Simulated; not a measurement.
# NiCl2: a trial structure relaxed, part 2 of 3

Aim: relax NiCl2 from this start, BeF2 type (P6_222, No. 180), and see where it ends.

DFT PBE, scalar-relativistic, plane waves, PAW. The steps go on from the part before.

### 3 Coarse relaxation

Changes to input.yaml since step 2:

```diff
@@ -6,5 +6,5 @@
   atoms:
-    - { symbol: Ni, position: [0.5, 0.0, 0.0], spin: 2.0 }
-    - { symbol: Ni, position: [0.5, 0.5, 0.3333333333], spin: 2.0 }
-    - { symbol: Ni, position: [0.0, 0.5, 0.6666666667], spin: 2.0 }
+    - { symbol: Ni, position: [0.5, 0.0, 0.0] }
+    - { symbol: Ni, position: [0.5, 0.5, 0.3333333333] }
+    - { symbol: Ni, position: [0.0, 0.5, 0.6666666667] }
     - { symbol: Cl, position: [0.211, 0.422, 0.5] }
@@ -28,4 +28,6 @@
   eigenvalues: true
-  populations: true
-magnetization:
-  spin_polarized: true
+relax:
+  adjacent_minimum: "off"
+  f_tol: 0.04
+  max_steps: 70
+  cell: { stress_tol: 0.4 }
```

Started as:

```
> dft run input.yaml --threads 1 --pin off --max-ram 2560MiB --backend cpu --events-out ev --progress --plain --runs-dir out
```

What it wrote:

```text
Warning: RAYON_NUM_THREADS=1 ignored (pool sized by the plan → 1); use --threads N
Engine: dft, aarch64-unknown-linux-gnu
Pseudopotentials: kind: paw
Pseudopotential: Ni, paw, valence charge 18, recommended cutoff 420 eV (normal), Ni.paw
Pseudopotential: Cl, paw, valence charge 7, recommended cutoff 420 eV (normal), Cl.paw
Functional definition: PBE
  parameter kappa = 0.804
  parameter beta = 0.06672455060314922
  exchange = pbe_x(kappa = kappa, mu = beta*pi^2/3)
  correlation = pbe_c(beta = beta)
Crystal: 9 atoms, lattice volume = 211.231 Å³
Basis set: ecut = 420 eV, 4097 PW (Γ), exchange–correlation on 90×90×90 points (8 copies of the dense FFT grid, shifted against one another)
Bands: 58, of which v1, the nominal top of the filled ones, is band 48 counted from 1 (47 counted from 0)
Symmetry: 12 space group operations
Space group: P6222 (ITA 180), of the structure as read, at distance tolerance 6.0e-5 Å
k-points: 9 of 36
Non-local potential: Ni, projectors of the file, l = 0: 3, l = 1: 2, l = 2: 3, l = 3: 1
Non-local potential: Cl, projectors of the file, l = 0: 2, l = 1: 2, l = 2: 2
PAW form: soft (Blöchl's): semilocal exchange-correlation on the pseudo side does not see the compensation charge
PAW one-centre angular grid: Ni, 590 points (default); XC on 64 Gauss nodes
PAW one-centre angular grid: Cl, 110 points (default); XC on 64 Gauss nodes
Initial density: superposition of atomic densities (neutral atoms: chi_scale 0, normalization atom), corrected by the library's trained network
Initial wavefunctions: pseudopotential atomic-orbital guess
Functional: x = pbe(κ = 0.804, μ = 0.2195149727645171), c = pbe(β = 0.06672455060314922)
SCF iter   1: F=—  HF=-23993.438712 eV  |F-HF|=—  |Δ(HF+E_count)|=         —  Δρ=6.53e-3  dr2=5.51e-2  ethr=1.77e-3  ⟨swp⟩=7.0  Hψ=2213  notcnv=0  defer=12
preconditioner: auto → LDOS  [metal: Δε(μ)=0.037 eV  Ē_g=10.912 eV  σ=0.100 eV  W_gap=0.21  n_scr=52 (ndim 8)  ℏωp=21.7 eV  f_vac=0.312  D(μ)=8.62/eV (n_scr^D=70)  β→1.0]
SCF iter   2: F=—  HF=-23993.430809 eV  |F-HF|=—  |Δ(HF+E_count)|=   7.90e-3  Δρ=3.29e-3  dr2=2.12e-2  ethr=5.74e-5  ⟨swp⟩=2.0  Hψ=978  notcnv=0  defer=23
SCF iter   3: F=—  HF=-23993.430608 eV  |F-HF|=—  |Δ(HF+E_count)|=   2.02e-4  Δρ=3.24e-3  dr2=1.73e-2  ethr=2.20e-5  ⟨swp⟩=2.1  Hψ=746  notcnv=0  defer=23
SCF iter   4: F=—  HF=-23993.428429 eV  |F-HF|=—  |Δ(HF+E_count)|=   2.18e-3  Δρ=8.38e-4  dr2=2.13e-3  ethr=1.80e-5  ⟨swp⟩=2.0  Hψ=742  notcnv=0  defer=23
SCF iter   5: F=—  HF=-23993.428436 eV  |F-HF|=—  |Δ(HF+E_count)|=   6.23e-6  Δρ=4.57e-4  dr2=2.51e-4  ethr=2.22e-6  ⟨swp⟩=2.0  Hψ=788  notcnv=0  defer=23
SCF iter   6: F=—  HF=-23993.428434 eV  |F-HF|=—  |Δ(HF+E_count)|=   2.01e-6  Δρ=1.61e-4  dr2=3.46e-5  ethr=2.61e-7  ⟨swp⟩=2.0  Hψ=770  notcnv=0  defer=23
SCF iter   7: F=—  HF=-23993.428434 eV  |F-HF|=—  |Δ(HF+E_count)|=   3.51e-7  Δρ=1.90e-5  dr2=4.93e-7  ethr=3.61e-8  ⟨swp⟩=2.1  Hψ=667  notcnv=0  defer=23
SCF iter   8: F=-23993.428434 eV  HF=-23993.428434 eV  |F-HF|=2.55e-8  |Δ(HF+E_count)|=   3.44e-7  Δρ=2.71e-6  dr2=1.05e-8  ethr=1.04e-10  ⟨swp⟩=12.0  Hψ=2425  notcnv=0
SCF 1 converged in 8 iterations: F = -23993.428434 eV  dr2 = 1.05e-8
relax step   1: F+E_penalty+E_count = -23993.42843423 eV  Δ(F+E_penalty+E_count) = +0.000e0 eV  max|allowed force component| = 2.028e0 eV/Å  Δτ_max = 0.0000 Å  P = +29.259 GPa  Ω = 211.231 Å³  (8 SCF iters, dr2 threshold 1.00e-7 eV, accepted)
Crystal: 9 atoms, lattice volume = 243.346 Å³
Basis set: ecut = 420 eV, 4775 PW (Γ), exchange–correlation on 90×90×90 points (8 copies of the dense FFT grid, shifted against one another)
Initial density: handed on by an earlier stage of this run
Initial wavefunctions: those handed on with the density
iter 1 solved again at ethr=1.32e-3 eV; its pass at ethr=3.10e-3 eV (dr2=1.27e0 eV) is discarded
SCF iter   1: F=—  HF=-23998.108458 eV  |F-HF|=—  |Δ(HF+E_count)|=         —  Δρ=2.07e-2  dr2=1.29e0  ethr=1.32e-3  ⟨swp⟩=1.8  Hψ=2813  notcnv=0
preconditioner: auto → LDOS  [metal: Δε(μ)=0.015 eV  Ē_g=10.025 eV  σ=0.100 eV  W_gap=0.09  n_scr=58 (ndim 8)  ℏωp=20.2 eV  f_vac=0.360  D(μ)=11.87/eV (n_scr^D=108)  β→1.0]
SCF iter   2: F=—  HF=-23997.838460 eV  |F-HF|=—  |Δ(HF+E_count)|=   2.70e-1  Δρ=1.22e-2  dr2=2.38e-1  ethr=1.32e-3  ⟨swp⟩=3.9  Hψ=893  notcnv=0  defer=1
SCF iter   3: F=—  HF=-23997.850326 eV  |F-HF|=—  |Δ(HF+E_count)|=   1.19e-2  Δρ=1.07e-2  dr2=2.11e-1  ethr=2.48e-4  ⟨swp⟩=2.8  Hψ=1025  notcnv=0  defer=29
SCF iter   4: F=—  HF=-23997.826472 eV  |F-HF|=—  |Δ(HF+E_count)|=   2.39e-2  Δρ=3.63e-3  dr2=3.13e-2  ethr=2.20e-4  ⟨swp⟩=2.0  Hψ=633  notcnv=0  defer=29
SCF iter   5: F=—  HF=-23997.828069 eV  |F-HF|=—  |Δ(HF+E_count)|=   1.60e-3  Δρ=2.87e-3  dr2=1.27e-2  ethr=3.26e-5  ⟨swp⟩=2.6  Hψ=851  notcnv=0  defer=29
SCF iter   6: F=—  HF=-23997.825914 eV  |F-HF|=—  |Δ(HF+E_count)|=   2.15e-3  Δρ=2.30e-4  dr2=1.15e-4  ethr=1.32e-5  ⟨swp⟩=2.4  Hψ=856  notcnv=0  defer=29
SCF iter   7: F=—  HF=-23997.825913 eV  |F-HF|=—  |Δ(HF+E_count)|=   5.56e-7  Δρ=8.91e-5  dr2=1.89e-5  ethr=1.20e-7  ⟨swp⟩=2.0  Hψ=905  notcnv=0  defer=29
SCF iter   8: F=—  HF=-23997.825913 eV  |F-HF|=—  |Δ(HF+E_count)|=   1.92e-8  Δρ=2.50e-5  dr2=1.21e-6  ethr=1.96e-8  ⟨swp⟩=2.0  Hψ=783  notcnv=0  defer=29
SCF iter   9: F=-23997.825913 eV  HF=-23997.825913 eV  |F-HF|=4.59e-9  |Δ(HF+E_count)|=   1.17e-7  Δρ=3.25e-6  dr2=2.83e-8  ethr=9.37e-10  ⟨swp⟩=12.2  Hψ=2494  notcnv=0
SCF 2 converged in 9 iterations: F = -23997.825913 eV  dr2 = 2.83e-8
relax step   2: F+E_penalty+E_count = -23997.82591337 eV  Δ(F+E_penalty+E_count) = -4.397e0 eV  max|allowed force component| = 9.917e-1 eV/Å  Δτ_max = 0.0516 Å  P = +11.977 GPa  Ω = 243.346 Å³  energy of the carried Pulay correction = -4.532e-3 eV  (9 SCF iters, dr2 threshold 9.00e-7 eV, accepted)
Crystal: 9 atoms, lattice volume = 268.229 Å³
Basis set: ecut = 420 eV, 5221 PW (Γ), exchange–correlation on 90×90×90 points (8 copies of the dense FFT grid, shifted against one another)
iter 1 solved again at ethr=7.41e-4 eV; its pass at ethr=3.10e-3 eV (dr2=7.11e-1 eV) is discarded
SCF iter   1: F=—  HF=-23999.540799 eV  |F-HF|=—  |Δ(HF+E_count)|=         —  Δρ=1.73e-2  dr2=7.15e-1  ethr=7.41e-4  ⟨swp⟩=1.7  Hψ=2892  notcnv=0
preconditioner: auto → LDOS  [metal: Δε(μ)=0.019 eV  Ē_g=9.627 eV  σ=0.100 eV  W_gap=0.11  n_scr=58 (ndim 8)  ℏωp=19.2 eV  f_vac=0.364  D(μ)=13.51/eV (n_scr^D=120)  β→1.0]
SCF iter   2: F=—  HF=-23999.419781 eV  |F-HF|=—  |Δ(HF+E_count)|=   1.21e-1  Δρ=1.26e-2  dr2=1.40e-1  ethr=7.41e-4  ⟨swp⟩=3.7  Hψ=792  notcnv=0
SCF iter   3: F=—  HF=-23999.407332 eV  |F-HF|=—  |Δ(HF+E_count)|=   1.24e-2  Δρ=7.77e-3  dr2=1.33e-1  ethr=1.45e-4  ⟨swp⟩=2.0  Hψ=1101  notcnv=0  defer=23
SCF iter   4: F=—  HF=-23999.401554 eV  |F-HF|=—  |Δ(HF+E_count)|=   5.78e-3  Δρ=4.32e-3  dr2=5.61e-2  ethr=1.38e-4  ⟨swp⟩=2.0  Hψ=516  notcnv=0  defer=23
SCF iter   5: F=—  HF=-23999.399785 eV  |F-HF|=—  |Δ(HF+E_count)|=   1.77e-3  Δρ=3.93e-3  dr2=2.96e-2  ethr=5.85e-5  ⟨swp⟩=1.0  Hψ=498  notcnv=0  defer=23
SCF iter   6: F=—  HF=-23999.395743 eV  |F-HF|=—  |Δ(HF+E_count)|=   4.04e-3  Δρ=4.16e-4  dr2=3.31e-4  ethr=3.08e-5  ⟨swp⟩=2.0  Hψ=631  notcnv=0  defer=23
SCF iter   7: F=—  HF=-23999.395824 eV  |F-HF|=—  |Δ(HF+E_count)|=   8.06e-5  Δρ=1.10e-4  dr2=1.85e-5  ethr=3.45e-7  ⟨swp⟩=3.0  Hψ=1060  notcnv=0  defer=23
SCF iter   8: F=—  HF=-23999.395824 eV  |F-HF|=—  |Δ(HF+E_count)|=   1.38e-7  Δρ=1.89e-5  dr2=1.25e-6  ethr=1.93e-8  ⟨swp⟩=2.3  Hψ=852  notcnv=0  defer=23
SCF iter   9: F=-23999.395824 eV  HF=-23999.395825 eV  |F-HF|=1.29e-7  |Δ(HF+E_count)|=   2.39e-7  Δρ=1.19e-5  dr2=1.93e-7  ethr=9.37e-10  ⟨swp⟩=12.0  Hψ=2642  notcnv=0
SCF 3 converged in 9 iterations: F = -23999.395824 eV  dr2 = 1.93e-7
relax step   3: F+E_penalty+E_count = -23999.39582439 eV  Δ(F+E_penalty+E_count) = -1.570e0 eV  max|allowed force component| = 3.198e-1 eV/Å  Δτ_max = 0.1071 Å  P = +3.201 GPa  Ω = 268.229 Å³  energy of the carried Pulay correction = -7.629e-3 eV  (9 SCF iters, dr2 threshold 9.00e-7 eV, accepted)
[... from here on, the SCF cycles and remarks between the steps are left out ...]
relax step   4: F+E_penalty+E_count = -23999.52911492 eV  Δ(F+E_penalty+E_count) = -1.333e-1 eV  max|allowed force component| = 1.457e-1 eV/Å  Δτ_max = 0.0599 Å  P = -1.402 GPa  Ω = 291.044 Å³  energy of the carried Pulay correction = -1.020e-2 eV  (8 SCF iters, dr2 threshold 9.00e-7 eV, accepted)
relax step   5: F+E_penalty+E_count = -23999.57132992 eV  Δ(F+E_penalty+E_count) = -4.222e-2 eV  max|allowed force component| = 6.700e-4 eV/Å  Δτ_max = 0.0335 Å  P = -0.006 GPa  Ω = 284.082 Å³  energy of the carried Pulay correction = -9.443e-3 eV  (8 SCF iters, dr2 threshold 9.00e-7 eV, accepted)
relax step   6: F+E_penalty+E_count = -23999.57488385 eV  Δ(F+E_penalty+E_count) = -3.554e-3 eV  max|allowed force component| = 7.521e-3 eV/Å  Δτ_max = 0.0053 Å  P = -0.089 GPa  Ω = 284.369 Å³  energy of the carried Pulay correction = -9.475e-3 eV  (8 SCF iters, accepted)
relax step   7: F+E_penalty+E_count = -23999.64556818 eV  Δ(F+E_penalty+E_count) = -7.068e-2 eV  max|allowed force component| = 1.190e-2 eV/Å  Δτ_max = 0.0000 Å  P = +0.462 GPa  Ω = 284.369 Å³  stress off target by 5.12e-1 GPa  SCF on the basis re-selected at this cell (its energy is not comparable with the rows above)  (10 SCF iters)
relax step   8: F+E_penalty+E_count = -23999.65866023 eV  Δ(F+E_penalty+E_count) = -1.309e-2 eV  max|allowed force component| = 1.830e-2 eV/Å  Δτ_max = 0.0266 Å  P = +0.231 GPa  Ω = 289.378 Å³  energy of the carried Pulay correction = -3.951e-4 eV  (7 SCF iters, dr2 threshold 6.55e-7 eV, accepted)
relax step   9: F+E_penalty+E_count = -23999.67166490 eV  Δ(F+E_penalty+E_count) = -1.300e-2 eV  max|allowed force component| = 1.967e-2 eV/Å  Δτ_max = 0.0667 Å  P = -0.023 GPa  Ω = 299.254 Å³  energy of the carried Pulay correction = -1.540e-3 eV  (10 SCF iters, accepted)
relax step  10: F+E_penalty+E_count = -23999.67395205 eV  Δ(F+E_penalty+E_count) = -2.287e-3 eV  max|allowed force component| = 9.489e-3 eV/Å  Δτ_max = 0.0438 Å  P = -0.049 GPa  Ω = 304.280 Å³  energy of the carried Pulay correction = -2.354e-3 eV  (9 SCF iters, accepted)
Basis set: ecut = 420 eV, 5953 PW (Γ), exchange–correlation on 96×96×100 points (8 copies of the dense FFT grid, shifted against one another)
iter 1 solved again at ethr=4.74e-7 eV; its pass at ethr=3.10e-3 eV (dr2=4.55e-4 eV) is discarded
SCF iter   1: F=—  HF=-23999.657704 eV  |F-HF|=—  |Δ(HF+E_count)|=         —  Δρ=5.19e-4  dr2=1.08e-4  ethr=4.74e-7  ⟨swp⟩=3.0  Hψ=3625  notcnv=0
preconditioner: auto → LDOS  [metal: Δε(μ)=0.001 eV  Ē_g=9.135 eV  σ=0.100 eV  W_gap=0.01  n_scr=58 (ndim 8)  ℏωp=18.1 eV  f_vac=0.391  D(μ)=13.29/eV (n_scr^D=120)  β→1.0]
SCF iter   2: F=—  HF=-23999.675419 eV  |F-HF|=—  |Δ(HF+E_count)|=   1.77e-2  Δρ=1.92e-4  dr2=1.48e-4  ethr=1.12e-7  ⟨swp⟩=3.0  Hψ=1144  notcnv=0
SCF iter   3: F=—  HF=-23999.674281 eV  |F-HF|=—  |Δ(HF+E_count)|=   1.14e-3  Δρ=8.63e-5  dr2=2.91e-5  ethr=1.12e-7  ⟨swp⟩=2.0  Hψ=734  notcnv=0
SCF iter   4: F=—  HF=-23999.675276 eV  |F-HF|=—  |Δ(HF+E_count)|=   9.95e-4  Δρ=9.37e-5  dr2=1.88e-5  ethr=3.03e-8  ⟨swp⟩=2.0  Hψ=775  notcnv=0
SCF iter   5: F=—  HF=-23999.675336 eV  |F-HF|=—  |Δ(HF+E_count)|=   5.97e-5  Δρ=4.38e-5  dr2=4.61e-6  ethr=1.96e-8  ⟨swp⟩=2.6  Hψ=772  notcnv=0
SCF iter   6: F=—  HF=-23999.675086 eV  |F-HF|=—  |Δ(HF+E_count)|=   2.50e-4  Δρ=2.92e-5  dr2=1.99e-6  ethr=4.80e-9  ⟨swp⟩=1.0  Hψ=522  notcnv=0
SCF iter   7: F=—  HF=-23999.675086 eV  |F-HF|=—  |Δ(HF+E_count)|=   4.20e-7  Δρ=9.84e-6  dr2=2.00e-7  ethr=2.07e-9  ⟨swp⟩=1.8  Hψ=636  notcnv=0
SCF iter   8: F=-23999.675090 eV  HF=-23999.675090 eV  |F-HF|=2.74e-9  |Δ(HF+E_count)|=   3.80e-6  Δρ=1.17e-6  dr2=3.32e-9  ethr=6.00e-12  ⟨swp⟩=6.7  Hψ=2559  notcnv=0
SCF 11 converged in 8 iterations: F = -23999.675090 eV  dr2 = 3.32e-9
relax step  11: F+E_penalty+E_count = -23999.67508998 eV  Δ(F+E_penalty+E_count) = -1.138e-3 eV  max|allowed force component| = 9.525e-3 eV/Å  Δτ_max = 0.0000 Å  P = -0.067 GPa  Ω = 304.280 Å³  stress off target by 8.43e-2 GPa  SCF on the basis re-selected at this cell (its energy is not comparable with the rows above)  (8 SCF iters)
basis re-selected at this cell: Δ(F+E_penalty+E_count) = -1.138e-3 eV, ΔP = -0.018 GPa vs the last step (what re-selecting the basis moved, of the pressure what is left beyond the Pulay correction that the steps carried, after the strain that the cell walked since its last selection, with what the two solves' SCF thresholds leave and, on support functions, any second-order correction that the steps lacked; it is no measure of the basis error at this ecutwfc). The dense FFT grid was sized anew with the basis: this SCF ran on 48×48×50 points, the steps before it on 45×45×50, so part of this shift can come from that change (see relax.cell in the input reference). This SCF's stress stands 8.43e-2 GPa from its target on what of the cell is left free (relax.cell.stress_tol is 4.00e-1 GPa) and its largest allowed force component is 9.53e-3 eV/Å (relax.f_tol is 4.00e-2 eV/Å): within both
SCF converged after 8 iterations
Free energy (F): -23999.675090 eV
Harris-Foulkes:  -23999.675090 eV  (|F-HF|=2.74e-9)
Internal energy: -23999.608680 eV  (E = F + TS)
E sigma→0 (E₀):  -23999.641885 eV
Entropy (-TS):   -0.066410 eV (-7.379 meV/atom)
Fermi energy:    0.780921 eV
--- Per-component energies (eV) ---
  E_band       = -2023.903730
  E_kinetic    = 1801.957426
  E_local      = -22088.550594  (includes V_loc(G=0)·N_el)
  E_nonlocal   = 2098.699400
  E_hartree    = 9394.342769
  E_xc         = -886.846019
  E_vxc        = -1046.250471  (∫ρ·V_xc dr)
  E_paw        = -8857.166983  (= ΣΔE_a)
  E_vpaw       = -1578.444272  (= ΣTr[D̂ρ^β])
  E_aug_tail   = 0.002128  (compensation charges beyond the density's cutoff)
  E_ewald      = -5462.046807
  E_smearing   = -0.066410  (= −TS)
  E_closure    = -0.000000  (closes the sum)
  Σ components = -23999.675090   (vs F -23999.675090, Δ=0.00e0)
--- Forces (eV/Å), atoms counted from 1 ---
  atom   1  Ni     0.00000000    -0.00000000     0.00000000
  atom   2  Ni    -0.00000000    -0.00000000     0.00000000
  atom   3  Ni     0.00000000    -0.00000000     0.00000000
  atom   4  Cl    -0.00000000     0.00952535     0.00000000
  atom   5  Cl    -0.00824920     0.00476268    -0.00000000
  atom   6  Cl    -0.00824920    -0.00476268    -0.00000000
  atom   7  Cl     0.00000000    -0.00952535     0.00000000
  atom   8  Cl     0.00824920    -0.00476268     0.00000000
  atom   9  Cl     0.00824920     0.00476268     0.00000000
  max |Σ_I F_I| component: 1.06e-16 eV/Å
--- Stress (GPa, compression-positive) ---
       -0.084277       0.000000       0.000000
        0.000000      -0.084277       0.000000
        0.000000      -0.000000      -0.032067
  P = ⅓ Tr σ = -0.0669 GPa (-0.669 kbar)
--- Band table (eV; the first three rows and the last of 9) ---
  k-point 0: bands = ["-102.2765", "-102.2765", "-102.2765", "-62.7701", "-62.7701", "-62.7700", "-62.6587", "-62.6585", "-62.6585", "-62.6462", "-62.6462", "-62.6461", "-14.6863", "-14.2750", "-14.2750", "-14.1592", "-14.1592", "-14.1224", "-5.1857", "-5.1857", "-4.0860", "-3.9868", "-3.9868", "-3.9430", "-3.1214", "-2.8714", "-2.8714", "-2.6424", "-2.6424", "-2.5293", "-2.2320", "-2.1154", "-2.1154", "-1.6323", "-1.6323", "-1.4944", "-0.7443", "-0.7017", "-0.7017", "-0.6152", "-0.1418", "-0.1418", "0.0623", "0.0623", "0.1477", "0.2467", "0.4446", "0.4446", "1.3828", "1.3828", "1.4134", "4.5746", "6.4181", "7.2960", "7.2960", "7.4043", "7.4043", "8.7811"]
  k-point 1: bands = ["-102.2765", "-102.2765", "-102.2765", "-62.7701", "-62.7701", "-62.7700", "-62.6587", "-62.6586", "-62.6585", "-62.6462", "-62.6462", "-62.6461", "-14.6517", "-14.4183", "-14.1685", "-14.1654", "-14.1467", "-14.1256", "-5.4898", "-4.7693", "-4.0807", "-4.0522", "-4.0282", "-3.9539", "-3.0488", "-2.8910", "-2.8102", "-2.6243", "-2.6037", "-2.5835", "-2.5129", "-2.3487", "-1.8069", "-1.7268", "-1.4330", "-1.3676", "-0.7833", "-0.6954", "-0.6591", "-0.6002", "-0.3350", "-0.2851", "-0.0929", "0.0982", "0.3838", "0.4135", "0.4639", "0.5871", "1.1619", "1.2159", "1.3824", "4.9641", "6.6947", "6.7844", "7.2834", "7.6105", "7.6515", "8.3557"]
  k-point 2: bands = ["-102.2765", "-102.2765", "-102.2765", "-62.7702", "-62.7700", "-62.7700", "-62.6587", "-62.6587", "-62.6585", "-62.6463", "-62.6461", "-62.6461", "-14.5552", "-14.5552", "-14.1720", "-14.1344", "-14.1344", "-14.1242", "-5.6009", "-4.3537", "-4.3537", "-4.0622", "-4.0622", "-3.9416", "-2.8933", "-2.8385", "-2.8385", "-2.7016", "-2.7016", "-2.5741", "-2.5217", "-2.5217", "-1.8819", "-1.5347", "-1.2931", "-1.2931", "-0.8004", "-0.6033", "-0.6033", "-0.5798", "-0.5798", "-0.4827", "-0.0215", "-0.0215", "0.4958", "0.5434", "0.7822", "0.7822", "0.8664", "0.8664", "1.3184", "5.8474", "5.8474", "7.2007", "7.4318", "7.4318", "8.0820", "8.1717"]
  k-point 8: bands = ["-102.2765", "-102.2765", "-102.2765", "-62.7701", "-62.7701", "-62.7700", "-62.6587", "-62.6586", "-62.6586", "-62.6462", "-62.6462", "-62.6461", "-14.5547", "-14.3547", "-14.3547", "-14.1526", "-14.1526", "-14.1239", "-4.9902", "-4.9902", "-4.5002", "-3.9920", "-3.9920", "-3.9439", "-2.9316", "-2.8779", "-2.8779", "-2.7072", "-2.6033", "-2.6033", "-2.0480", "-2.0480", "-2.0198", "-1.9040", "-1.9040", "-1.8514", "-0.5508", "-0.4546", "-0.4546", "-0.3827", "-0.1541", "-0.1541", "-0.1415", "0.1191", "0.1191", "0.4258", "0.4258", "0.7976", "0.9856", "0.9856", "1.1203", "5.6376", "7.2425", "7.2425", "7.4692", "7.4692", "7.7589", "8.3121"]
--- Relaxed structure (9 steps of the walk, 9 accepted, 2 SCFs on fresh bases) ---
  F+E_penalty+E_count = -23999.67508998 eV   max|allowed force component| = 9.525e-3 eV/Å   (the final SCF, on the basis selected at the relaxed cell)
  cell:  # Å, volume = 304.2803 Å³
    - [6.8737938769174, 3.2763585192111444e-11, -9.139903284201747e-34]
    - [-3.4368969384870742, 5.952880117772011, 2.944688671530181e-33]
    - [-2.8672127773290636e-33, -2.867212777329063e-34, 7.436186167680404]
  atoms:
    - { symbol: Ni, position: [0.49999999999999994, 3.4911401787237108e-19, 4.492453534030783e-33] }
    - { symbol: Ni, position: [0.49999999999999994, 0.49999999999999994, 0.33333333333333326] }
    - { symbol: Ni, position: [5.551115123125783e-17, 0.49999999999999994, 0.6666666666666666] }
    - { symbol: Cl, position: [0.20592693908581894, 0.4118538781716379, 0.5] }
    - { symbol: Cl, position: [0.794073060914181, 0.20592693908581886, 0.8333333333333334] }
    - { symbol: Cl, position: [0.588146121828362, 0.794073060914181, 0.16666666666666663] }
    - { symbol: Cl, position: [0.794073060914181, 0.588146121828362, 0.5] }
    - { symbol: Cl, position: [0.20592693908581897, 0.7940730609141812, 0.8333333333333334] }
    - { symbol: Cl, position: [0.41185387817163766, 0.20592693908581888, 0.16666666666666663] }
```

It took 2.2 min on 1 thread of Arm Neoverse V2, shared host; peak memory 0.5 GiB.

Step by step:

```
step  energy from step 1 (eV/cell)  largest force component (eV/Å)  pressure (GPa)  volume (Å³)
   1                        0.0000                          2.0283           29.26       211.23
   2                       -4.3975                          0.9917           11.98       243.35
   3                       -5.9674                          0.3198            3.20       268.23
   4                       -6.1007                          0.1457           -1.40       291.04
   5                       -6.1429                          0.0007           -0.01       284.08
   6                       -6.1465                          0.0075           -0.09       284.37
   7                       -6.2171                          0.0119            0.46       284.37
   8                       -6.2302                          0.0183            0.23       289.38
   9                       -6.2432                          0.0197           -0.02       299.25
  10                       -6.2455                          0.0095           -0.05       304.28
  11                       -6.2467                          0.0095           -0.07       304.28
```

Step 1 is the start. Steps 7, 11 each repeat the geometry before them on a plane-wave basis chosen anew, so the energy can jump there without any move.

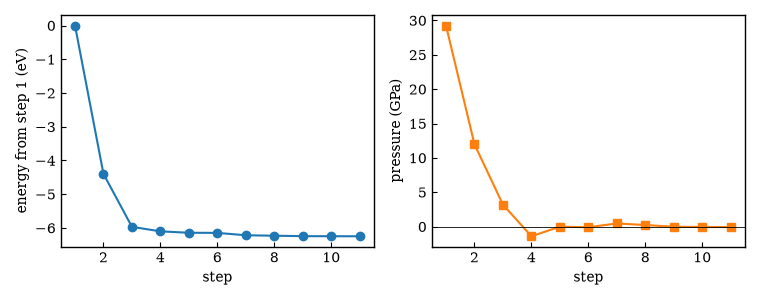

Energy and pressure along the relaxation.

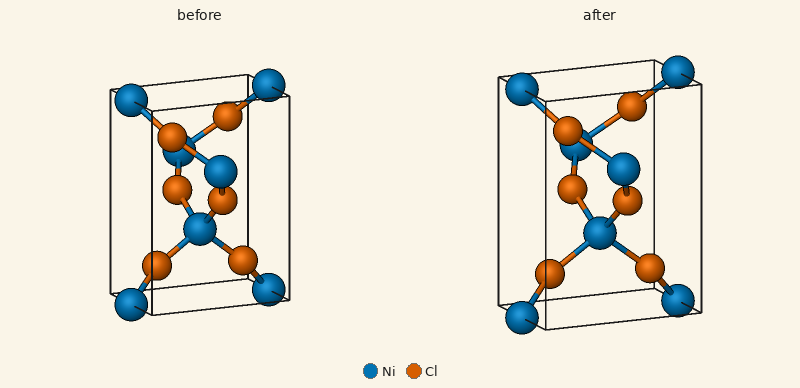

Before and after, at one scale.

|  | before | after | change |
| --- | --- | --- | --- |
| a (Å) | 6.056 | 6.874 | +13.5 % |
| b (Å) | 6.056 | 6.874 | +13.5 % |
| c (Å) | 6.650 | 7.436 | +11.8 % |
| volume (Å³/atom) | 23.47 | 33.81 | +44.1 % |
| shortest distance (Å) | 1.920 | 2.183 | +13.7 % |
| space group (0.01 Å) | P6_222 | P6_222 | same |

The run keeps the 12 symmetry operations of the start, so it could not have lowered the symmetry.

(Continued in part 3 of 3.)
